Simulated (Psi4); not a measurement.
## Single-point calculation of GaClF (part 1 of 2)

GaClF, multiplicity 2, computed with wB97X-D/def2-SVP, UKS (Psi4 1.11).

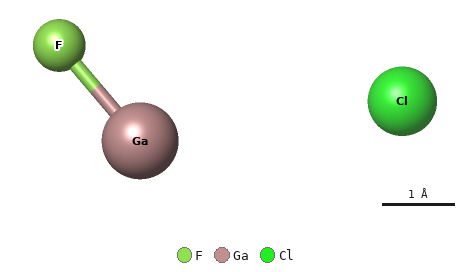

*The input geometry (ball-and-stick view, seen at a tilt). Sticks mark near contacts.*

### The input (input.inp)
```
memory 1600 MB

molecule {
  0 2
  F
  Ga 1 R2
  Cl 2 R3 1 A3

  R2 = 1.757683
  R3 = 3.8834
  A3 = 117.67871
  units angstrom
  symmetry c1
}

set basis def2-SVP
set reference uks

set reference uhf
set stability_analysis follow
set max_attempts 5
energy('scf')
set reference uks
set stability_analysis none
set guess read
set guess_mix false

result = energy('wb97x-d')
```

Machine: 1 thread of AMD EPYC (Zen 3), 176 GiB of memory available, shared host.

Command:
```bash
psi4 -i input.inp -o input.out -n 1
```

### What the program printed
```
Psi4 1.11 release

   => Loading Basis Set <=

    Name: DEF2-SVP
    Role: ORBITAL
    Keyword: BASIS

         ---------------------------------------------------------
                                   SCF
                              UHF Reference
                        1 Threads,   1525 MiB Core
         ---------------------------------------------------------

  ==> Geometry <==

    Molecular point group: c1
    Full point group: Cs

    Geometry (in Angstrom), charge = 0, multiplicity = 2:

       Center              X                  Y                   Z               Mass
    ------------   -----------------  -----------------  -----------------  -----------------
         F           -0.978561316032     1.999249481374     0.000000000000    18.998403162730
         GA          -0.978561316032     0.241566481374     0.000000000000    68.925573500000
         CL           2.460446818094    -1.562323374858     0.000000000000    34.968852682000

  Running in c1 symmetry.

  Rotational constants: A =      0.53182  B =      0.03925  C =      0.03655 [cm^-1]
  Rotational constants: A =  15943.50705  B =   1176.65922  C =   1095.78810 [MHz]
  Nuclear repulsion =  172.162982218910059

  Charge       = 0
  Multiplicity = 2
  Electrons    = 57
  Nalpha       = 29
  Nbeta        = 28

  ==> Algorithm <==

  SCF Algorithm Type is DF.
  DIIS enabled.
  MOM disabled.
  Fractional occupation disabled.
  Guess Type is SAD.
  Energy threshold   = 1.00e-06
  Density threshold  = 1.00e-06
  Integral threshold = 1.00e-12

  ==> Primary Basis <==

  Basis Set: DEF2-SVP
    Blend: DEF2-SVP
    Number of shells: 26
    Number of basis functions: 64
    Number of Cartesian functions: 69
    Spherical Harmonics?: true
    Max angular momentum: 2

   => Loading Basis Set <=

    Name: (DEF2-SVP AUX)
    Role: JKFIT
    Keyword: DF_BASIS_SCF

  ==> Integral Setup <==

  DFHelper Memory: AOs need 0.015 GiB; user supplied 1.118 GiB.
  SCF_SUBTYPE=INCORE selected. In-core MEM_DF algorithm will be used.
  Using in-core AOs.

  ==> MemDFJK: Density-Fitted J/K Matrices <==

    J tasked:                   Yes
    K tasked:                   Yes
    wK tasked:                   No
    Memory [MiB]:              1144
    Algorithm:                 Core
    Schwarz Cutoff:           1E-12
    Mask sparsity (%):      13.1348
    Fitting Condition:        1E-10

   => Auxiliary Basis Set <=

  Basis Set: (DEF2-SVP AUX)
    Blend: DEF2-UNIVERSAL-JKFIT
    Number of shells: 123
    Number of basis functions: 471
    Number of Cartesian functions: 619
    Spherical Harmonics?: true
    Max angular momentum: 5

  Minimum eigenvalue in the overlap matrix is 5.1222593715E-02.
  Reciprocal condition number of the overlap matrix is 1.7392646673E-02.
    Using symmetric orthogonalization.

  ==> Pre-Iterations <==

  SCF Guess: Superposition of Atomic Densities via on-the-fly atomic UHF (no occupation information).

   -------------------------
    Irrep   Nso     Nmo
   -------------------------
     A         64      64
   -------------------------
    Total      64      64
   -------------------------

  ==> Iterations <==

                           Total Energy        Delta E     RMS |[F,P]|

   @DF-UHF iter SAD: -2476.45330410713677   -2.47645e+03   0.00000e+00
   @DF-UHF iter   1: -2480.60587333600961   -4.15257e+00   3.30816e-02 DIIS/ADIIS
   @DF-UHF iter   2: -2481.07187202360001   -4.65999e-01   3.02136e-02 DIIS/ADIIS
   @DF-UHF iter   3: -2481.72617693895745   -6.54305e-01   2.02832e-03 DIIS/ADIIS
   @DF-UHF iter   4: -2481.73106019789566   -4.88326e-03   2.80247e-04 DIIS/ADIIS
   @DF-UHF iter   5: -2481.73121196212878   -1.51764e-04   8.93289e-05 DIIS
   @DF-UHF iter   6: -2481.73123345124031   -2.14891e-05   1.26545e-05 DIIS
   @DF-UHF iter   7: -2481.73123530561088   -1.85437e-06   9.68413e-06 DIIS
   @DF-UHF iter   8: -2481.73123692479930   -1.61919e-06   9.44373e-06 DIIS
   @DF-UHF iter   9: -2481.73123906074488   -2.13595e-06   9.37517e-06 DIIS
   @DF-UHF iter  10: -2481.73124667246839   -7.61172e-06   9.21649e-06 DIIS
   @DF-UHF iter  11: -2481.73126487611944   -1.82037e-05   8.96186e-06 DIIS
   @DF-UHF iter  12: -2481.73127592165747   -1.10455e-05   8.80770e-06 DIIS
   @DF-UHF iter  13: -2481.73131617364606   -4.02520e-05   8.84953e-06 DIIS
   @DF-UHF iter  14: -2481.73133679752755   -2.06239e-05   7.78547e-06 DIIS
   @DF-UHF iter  15: -2481.73142172060034   -8.49231e-05   6.83237e-05 DIIS
   @DF-UHF iter  16: -2481.73141979604861    1.92455e-06   5.30751e-05 DIIS
   @DF-UHF iter  17: -2481.73142096068477   -1.16464e-06   1.14432e-04 DIIS/ADIIS
   @DF-UHF iter  18: -2481.73142872372000   -7.76304e-06   1.00438e-04 DIIS/ADIIS
   @DF-UHF iter  19: -2481.73139484405601    3.38797e-05   1.61246e-04 DIIS/ADIIS
   @DF-UHF iter  20: -2481.73139671222816   -1.86817e-06   1.59591e-04 DIIS/ADIIS
   @DF-UHF iter  21: -2481.73141962244290   -2.29102e-05   1.34715e-04 DIIS/ADIIS
   @DF-UHF iter  22: -2481.73144060256163   -2.09801e-05   1.07015e-04 DIIS/ADIIS
   @DF-UHF iter  23: -2481.73147341389313   -3.28113e-05   3.81201e-05 DIIS
   @DF-UHF iter  24: -2481.73147830328480   -4.88939e-06   1.96469e-05 DIIS
   @DF-UHF iter  25: -2481.73147961546238   -1.31218e-06   1.17695e-06 DIIS
   @DF-UHF iter  26: -2481.73147963011297   -1.46506e-08   2.73251e-07 DIIS
  Energy and wave function converged.

    Wavefunction stable under totally symmetric rotations.
    Lowest totally symmetric eigenvalue: 0.000604
    Lowest UHF->UHF stability eigenvalues:
       A 0.000604

    Stability analysis over.

  ==> Post-Iterations <==

   @Spin Contamination Metric:   5.551600564E-03
   @S^2 Expected:                7.500000000E-01
   @S^2 Observed:                7.555516006E-01
   @S   Expected:                5.000000000E-01
   @S   Observed:                5.000000000E-01

    Orbital Energies [Eh]
    ---------------------

    Alpha Occupied:

       1A   -378.788584     2A   -104.847980     3A    -48.158498
       4A    -42.497513     5A    -42.497499     6A    -42.495586
       7A    -26.211031     8A    -10.608521     9A     -8.101285
      10A     -8.076096    11A     -8.075998    12A     -6.401862
      13A     -4.494520    14A     -4.494517    15A     -4.489724
      16A     -1.475097    17A     -1.205460    18A     -1.205453
      19A     -1.201308    20A     -1.201280    21A     -1.195789
      22A     -1.132242    23A     -0.634319    24A     -0.578765
      25A     -0.578688    26A     -0.577297    27A     -0.505396
      28A     -0.503567    29A     -0.359045

    Alpha Virtual:

      30A      0.050110    31A      0.057361    32A      0.143961
      33A      0.239424    34A      0.428875    35A      0.435208
      36A      0.498665    37A      0.507864    38A      0.515187
      39A      0.571693    40A      0.582103    41A      0.666476
      42A      0.752855    43A      0.936314    44A      0.951862
      45A      0.954128    46A      1.005596    47A      1.006924
      48A      1.050741    49A      1.095313    50A      1.152607
      51A      1.601367    52A      1.624237    53A      1.625988
      54A      2.057779    55A      2.362093    56A      2.366436
      57A      2.371595    58A      2.390826    59A      2.399915
      60A      3.525331    61A      3.525447    62A      3.559414
      63A      3.559807    64A      3.915814

    Beta Occupied:

       1A   -378.788560     2A   -104.837076     3A    -48.158471
       4A    -42.497509     5A    -42.497496     6A    -42.495572
       7A    -26.210986     8A    -10.597622     9A     -8.070530
      10A     -8.070486    11A     -8.054014    12A     -6.401787
      13A     -4.494486    14A     -4.494482    15A     -4.489712
      16A     -1.474963    17A     -1.205434    18A     -1.205427
      19A     -1.201289    20A     -1.201265    21A     -1.195751
      22A     -1.012041    23A     -0.633994    24A     -0.578670
      25A     -0.578669    26A     -0.481805    27A     -0.479713
      28A     -0.358555

    Beta Virtual:

      29A     -0.032626    30A      0.050304    31A      0.059340
      32A      0.145360    33A      0.241300    34A      0.429176
      35A      0.437174    36A      0.500629    37A      0.508785
      38A      0.515314    39A      0.573717    40A      0.582134
      41A      0.689217    42A      0.753184    43A      1.014284
      44A      1.015759    45A      1.048133    46A      1.049587
      47A      1.061784    48A      1.106686    49A      1.134635
      50A      1.185663    51A      1.601499    52A      1.624261
      53A      1.626025    54A      2.057930    55A      2.362177
      56A      2.366544    57A      2.371762    58A      2.390909
      59A      2.400102    60A      3.525334    61A      3.525450
      62A      3.559488    63A      3.559883    64A      3.915905

    Final Occupation by Irrep:
              A
    DOCC [    28 ]
    SOCC [     1 ]
    NA   [    29 ]
    NB   [    28 ]

  @DF-UHF Final Energy: -2481.73147963011297

   => Energetics <=

    Nuclear Repulsion Energy =            172.1629822189100594
    One-Electron Energy =               -3803.4298297392861059
    Two-Electron Energy =                1149.5353678902633874
    Total Energy =                      -2481.7314796301125170

  UHF NO Occupations:
  HONO-2 :   27  A 1.9999350
  HONO-1 :   28  A 1.9973172
  HONO-0 :   29  A 1.0000000
  LUNO+0 :   30  A 0.0026828
  LUNO+1 :   31  A 0.0000650
  LUNO+2 :   32  A 0.0000165
  LUNO+3 :   33  A 0.0000139

Computation Completed

Properties will be evaluated at   0.000000,   0.000000,   0.000000 [a0]

Properties computed using the SCF density matrix

 Multipole Moments:

 ------------------------------------------------------------------------------------
     Multipole            Electronic (a.u.)      Nuclear  (a.u.)        Total (a.u.)
 ------------------------------------------------------------------------------------

 L = 1.  Multiply by 2.5417464519 to convert [e a0] to [Debye]
 Dipole X            :         -4.9526852            5.0741854            0.1215002
 Dipole Y            :          1.2260413           -2.0365411           -0.8104998
 Dipole Z            :          0.0000003            0.0000000            0.0000003
 Magnitude           :                                                    0.8195561

 ------------------------------------------------------------------------------------

	total time  =          3 seconds =       0.05 minutes

   => Loading Basis Set <=

    Name: DEF2-SVP
    Role: ORBITAL
    Keyword: BASIS

   => WB97X-D: Empirical Dispersion <=

    Chai and Head-Gordon Dispersion Correction

        s6 =       1.000000

         ---------------------------------------------------------
                                   SCF
                              UKS Reference
                        1 Threads,   1525 MiB Core
         ---------------------------------------------------------

  ==> Geometry <==

    Molecular point group: c1
    Full point group: Cs

    Geometry (in Angstrom), charge = 0, multiplicity = 2:
```

The Psi4 run behind this (3 atoms in its input) needed 14 s (wall time) on one thread of AMD EPYC 7R43 (Zen 3). The machine was shared, so the time is rough.
